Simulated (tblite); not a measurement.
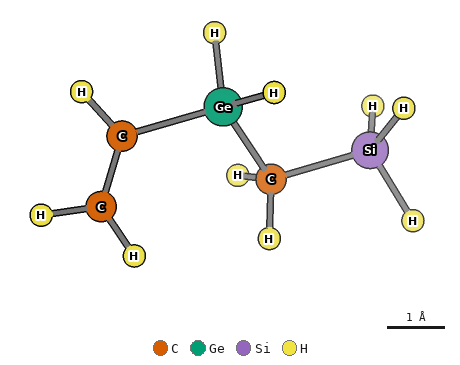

This is the input geometry for a relaxation of C₃H₁₀GeSi. A ball-and-stick model, seen at a tilt.

Method: GFN2-xTB geometry optimisation, gas phase in tblite.

```xyz
15

C    -2.6289   -0.8551    0.1797
C    -2.2222    0.1816   -0.5235
Ge   -0.4223    0.8667   -0.4650
C     0.8956   -0.5345   -0.2374
Si    2.6320    0.1694   -0.1457
H    -2.0687   -1.4459    0.8565
H    -3.6936   -1.1381    0.0513
H    -2.9178    0.6902   -1.1646
H    -0.2139    1.9380    0.6145
H    -0.1711    1.4947   -1.8613
H     0.8407   -1.1257   -1.1973
H     0.6759   -1.1977    0.6498
H     3.4053   -0.7448    0.7198
H     3.2738    0.1969   -1.4745
H     2.6109    1.5124    0.4698
```

**Predict the outcome.**

The largest move after the best rigid fit is that of H11, 0.62 Å. By element the largest moves are H 0.62 Å, C 0.23 Å, Ge 0.12 Å, Si 0.07 Å. Among the contacts that change: Ge3–H10 1.551 → 1.509 Å, C4–H11 1.129 → 1.090 Å, Ge3–C4 1.937 → 1.969 Å, C2–Ge3 1.927 → 1.957 Å. Among the angles between lasting bonds that change: C2–C1–H7 115.8° → 122.8°, C2–C1–H6 128.1° → 121.5°, C2–Ge3–H9 113.3° → 108.5°. Among other motions, groups turn about C4–Si5 by about 35°, C2–Ge3 by about 30°. Over 105 geometry steps the energy falls by 0.271 eV. Cost: 1 s on 1 thread of Arm Neoverse N1, with other jobs on the host.

Final geometry:

```xyz
15

C    -2.6486   -0.9365   -0.0185
C    -2.2772    0.2444   -0.4843
Ge   -0.4272    0.8740   -0.5858
C     0.8897   -0.4725   -0.0114
Si    2.6866    0.1306   -0.1250
H    -1.9260   -1.6517    0.3443
H    -3.6817   -1.2494    0.0252
H    -3.0387    0.9288   -0.8389
H    -0.3025    2.1314    0.2387
H    -0.1544    1.3182   -2.0017
H     0.7648   -1.3628   -0.6283
H     0.6654   -0.7673    1.0139
H     3.5679   -0.9731    0.2713
H     2.9866    0.5267   -1.5026
H     2.8907    1.2675    0.7753
```

After the run, drawn alike:

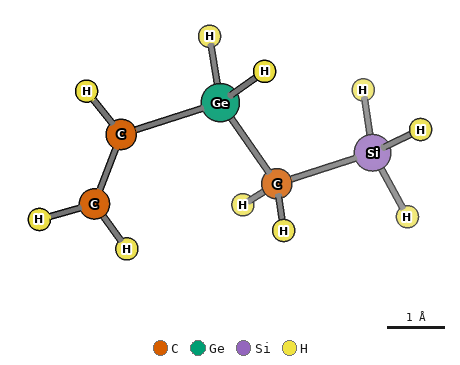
